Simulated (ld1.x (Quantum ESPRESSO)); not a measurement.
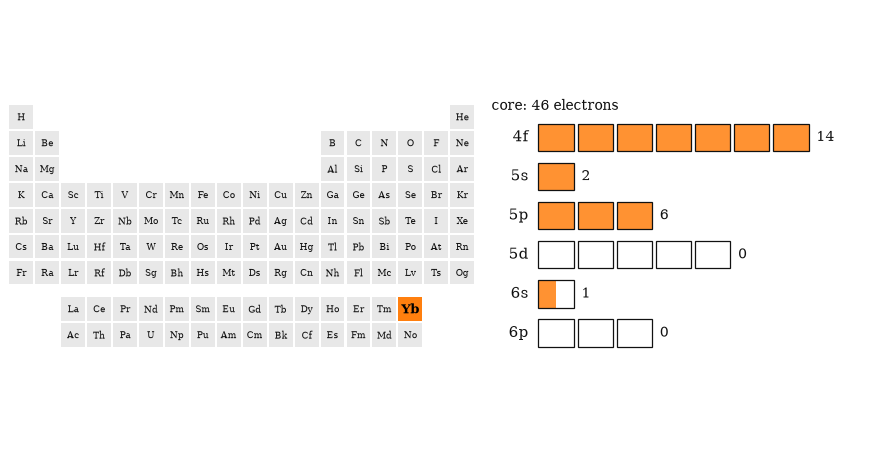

Figure 1. Left, the place of ytterbium in the periodic table; right, the valence shells of the reference configuration: a box for each of the 2l + 1 orbitals, shaded by the share of the shell that is filled, with the electron count at the right.

**Run report: Yb, pseudopotential generation**

System: ytterbium (Yb, Z = 70), core [Kr] 4d10, reference valence 4f14 5s2 5p6 5d0 6s1 6p0 (an ion of charge +1), valence charge 24.
Method: ultrasoft potential, LDA (PZ), scalar-relativistic, made with ld1.x (Quantum ESPRESSO) 7.5.

### Input file
```
 &input
   title='Yb', zed=70., rel=1, dft='PZ', iswitch=3,
   config='[Xe] 4f14 5d0 6s1 6p0',
   nld=4, rlderiv=2.70, eminld=-7.0, emaxld=5.0, deld=0.02
 /
 &inputp
   pseudotype=3, tm=.true., lloc=-1, rcloc=1.75,
   nlcc=.true., rcore=0.50,
   which_augfun='PSQ', rmatch_augfun=0.45,
   file_pseudopw='Yb.UPF', file_wfcaegen='ae.wfc', file_wfcncgen='nc.wfc', file_beta='beta', file_chi='chi', file_wfcusgen='us.wfc'
 /
8
5S  1  0   2.00   0.00  1.55  1.80  0.0
6S  2  0   1.00   0.00  1.55  1.80  0.0
5P  2  1   6.00   0.00  2.05  2.50  0.0
6P  3  1   0.00   0.00  2.05  2.50  0.0
5D  3  2   0.00   0.00  2.10  2.25  0.0
5D  3  2   0.00   1.50  2.10  2.25  0.0
4F  4  3  14.00   0.00  0.55  0.70  0.0
4F  4  3   0.00   2.15  0.55  0.70  0.0
 &test
   configts(1)='4f14 5s2 5p6 5d0 6s1 6p0'
 /
```

Hardware: 1 CPU thread, shared host.

Launched with:
```bash
ld1.x < Yb.in > Yb.out
```

### Log
```
     Program LD1 v.7.5
     --------------------------- All-electron run ----------------------------

     Yb
     scalar relativistic calculation

     atomic number is 70.00
     dft =PZ   lsd =0 sic =0 latt =0  beta=0.20 tr2=1.0E-14
     Exchange-correlation= PZ
                           (   1   1   0   0   0   0   0)
     mesh =1269 r(mesh) =  99.63413 a.u. xmin = -7.00 dx = 0.01250
     1 Ry =  13.60569312 eV, c = 137.03599908

     n l     nl                  e(Ry)          e(Ha)          e(eV)
     1 0     1S 1( 2.00)     -4498.0279     -2249.0139    -61198.7869
     2 0     2S 1( 2.00)      -762.5762      -381.2881    -10375.3777
     2 1     2P 1( 6.00)      -672.3935      -336.1968     -9148.3802
     3 0     3S 1( 2.00)      -172.2277       -86.1139     -2343.2776
     3 1     3P 1( 6.00)      -145.0472       -72.5236     -1973.4672
     4 0     4S 1( 2.00)       -34.2384       -17.1192      -465.8368
     4 1     4P 1( 6.00)       -25.3127       -12.6564      -344.3974
     3 2     3D 1(10.00)      -111.9002       -55.9501     -1522.4793
     5 0     5S 1( 2.00)        -4.5562        -2.2781       -61.9898
     5 1     5P 1( 6.00)        -2.5324        -1.2662       -34.4550
     4 2     4D 1(10.00)       -13.5664        -6.7832      -184.5801
     4 3     4F 1(14.00)        -0.7391        -0.3695       -10.0556
     5 2     5D 1( 0.00)        -0.4959        -0.2479        -6.7468
     6 0     6S 1( 1.00)        -0.7026        -0.3513        -9.5590
     6 1     6P 1( 0.00)        -0.4169        -0.2085        -5.6724

     final scf error:  9.4E-15 reached in  34 iterations

     Etot =  -28101.858950 Ry,  -14050.929475 Ha, -382345.269056 eV

     Ekin =   30621.201117 Ry,   15310.600559 Ha,  416622.665457 eV
     Encl =  -69162.107561 Ry,  -34581.053781 Ha, -940998.411216 eV
     Eh   =   11007.034280 Ry,    5503.517140 Ha,  149758.330606 eV
     Exc  =    -567.986786 Ry,    -283.993393 Ha,   -7727.853904 eV

     normalization and overlap integrals

     s(1S/1S) =  1.000000  <r> =   0.0197  <r2> =    0.0005  r(max) =   0.0125
     s(2S/2S) =  1.000000  <r> =   0.0834  <r2> =    0.0082  r(max) =   0.0708
     s(2P/2P) =  1.000000  <r> =   0.0742  <r2> =    0.0067  r(max) =   0.0572
     s(3S/3S) =  1.000000  <r> =   0.2169  <r2> =    0.0538  r(max) =   0.1997
     s(3P/3P) =  1.000000  <r> =   0.2164  <r2> =    0.0543  r(max) =   0.1972
     s(4S/4S) =  1.000000  <r> =   0.4881  <r2> =    0.2692  r(max) =   0.4557
     s(4P/4P) =  1.000000  <r> =   0.5186  <r2> =    0.3062  r(max) =   0.4790
     s(3D/3D) =  1.000000  <r> =   0.1962  <r2> =    0.0451  r(max) =   0.1595
     s(5S/5S) =  1.000000  <r> =   1.2075  <r2> =    1.6450  r(max) =   1.0661
     s(5P/5P) =  1.000000  <r> =   1.4485  <r2> =    2.3974  r(max) =   1.2386
     s(4D/4D) =  1.000000  <r> =   0.5604  <r2> =    0.3649  r(max) =   0.4912
     s(4F/4F) =  1.000000  <r> =   0.7859  <r2> =    0.8603  r(max) =   0.4851
     s(5D/5D) =  1.000000  <r> =   2.7740  <r2> =    9.3778  r(max) =   1.9670
     s(6S/6S) =  1.000000  <r> =   3.4978  <r2> =   13.7883  r(max) =   3.0465
     s(6P/6P) =  1.000000  <r> =   4.5827  <r2> =   23.6837  r(max) =   4.0109

     ------------------------ End of All-electron run ------------------------

     --------------------- Generating US pseudopotential ---------------------

      Generating local potential from pseudized AE potential:
      Matching radius rcloc =   1.7500

      Local pseudo, rcloc= 1.736 Estimated cut-off energy=     8.06 Ry

      Computing core charge for nlcc:

       r > 0.50 : true rho core
       r < 0.50 : rho core = a sin(br)/r    a= 111.02  b=   4.45

      Integrated core pseudo-charge :  22.09
      Wfc-us  5S rcutus= 1.780  Estimated cut-off energy=    16.94 Ry
      Wfc-us  6S rcutus= 1.780  Estimated cut-off energy=    33.22 Ry
      Wfc-us  5P rcutus= 2.526  Estimated cut-off energy=    13.54 Ry
      Wfc-us  6P rcutus= 2.526  Estimated cut-off energy=    25.51 Ry
      Wfc-us  5D rcutus= 2.229  Estimated cut-off energy=    22.52 Ry
      Wfc-us  5D rcutus= 2.229  Estimated cut-off energy=    33.56 Ry
      Wfc-us  4F rcutus= 0.706  Estimated cut-off energy=   311.85 Ry
      Wfc-us  4F rcutus= 0.706  Estimated cut-off energy=   324.63 Ry

     Q pseudized with Bessel functions
     Expected ecutrho=    2653.1185 due to l1=  3   l2=  3

 %%%%%%%%%%%%%%%%%%%%%%%%%%%%%%%%%%%%%%%%%%%%%%%%%%%%%%%%%%%%%%%%%%%%%%%%%%%%%%
     Error in routine chargeps (1):
     negative rho
 %%%%%%%%%%%%%%%%%%%%%%%%%%%%%%%%%%%%%%%%%%%%%%%%%%%%%%%%%%%%%%%%%%%%%%%%%%%%%%

     stopping ...
```

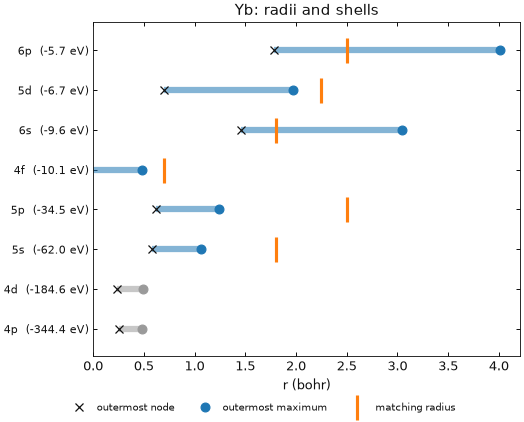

Figure 2. Outer shells of the all-electron reference atom: each bar runs from the outermost node (or the nucleus) to the outermost maximum of u(r); the tick is the radius chosen for the pseudo-wave. Shells without a tick have no pseudo-wave of their own. Levels, nodes and maxima are from ld1.x, scalar-relativistic.

- Radii against the shells: 5s: 1.80 bohr, outside the maximum; 5p: 2.50 bohr, outside the maximum; 4f: 0.70 bohr, outside the maximum; 6s: 1.80 bohr, between node and maximum; 5d: 2.25 bohr, outside the maximum; 6p: 2.50 bohr, between node and maximum.

### Outcome

- outcome: ended with an error

### Diagnosis

The generator stopped with the message “chargeps: negative rho”. In words: the spherical valence density built from the smooth waves and the augmentation charge turned negative at some radius.

The run behind this lasted 0.18 s of wall time on one thread (processor not recorded).
